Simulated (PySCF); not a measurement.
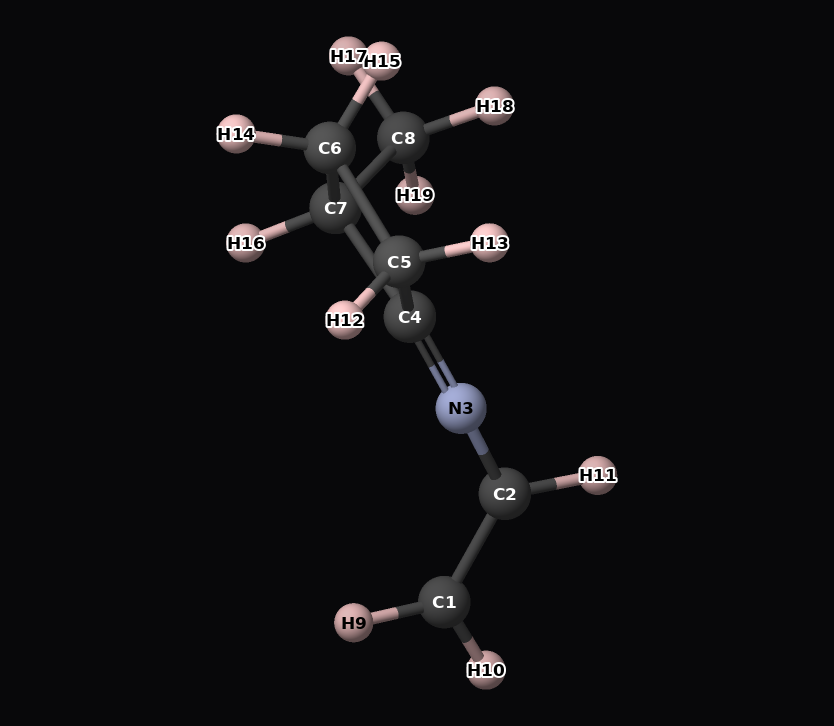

The species has charge +1 and is a spin doublet. The computed structure is the end point of a GFN2-xTB optimisation. No frequency run is at hand to confirm it as a minimum. Computed with UKS B3LYP, pcH-1 on C H N, non-relativistic (PySCF 2.14.0). Fermi-contact and spin-dipolar terms alone, no spin-orbit part.

**Which nucleus has the largest dipolar (anisotropic) hyperfine coupling?**

13C at C1: principal values −50.5, −49.6, 100.1 MHz.

List the isotropic and dipolar parts for the nuclei with the largest dipolar parts, one of each equivalent set.

```
atom  isotope  a_iso (MHz)   dipolar part (MHz)
  C1      13C         52.7  −50.5, −49.6, 100.1
  N3      14N         26.0   −23.0, −18.3, 41.3
 H10       1H        −41.7    −24.0, −2.3, 26.3
  H9       1H        −40.6    −21.4, −3.2, 24.5
  C7      13C         44.5   −10.5, −10.0, 20.5
  C2      13C        −37.2     −17.2, 5.1, 12.1
  C5      13C         49.9     −7.2, −6.3, 13.5
  C4      13C        −39.9       −9.8, 1.1, 8.7
```

Cost: the PySCF run behind this (19 atoms in its input) needed 73 s on one thread of Arm Neoverse V2, with a peak memory of 1 GiB. The host was shared with other jobs, which can slow a run.
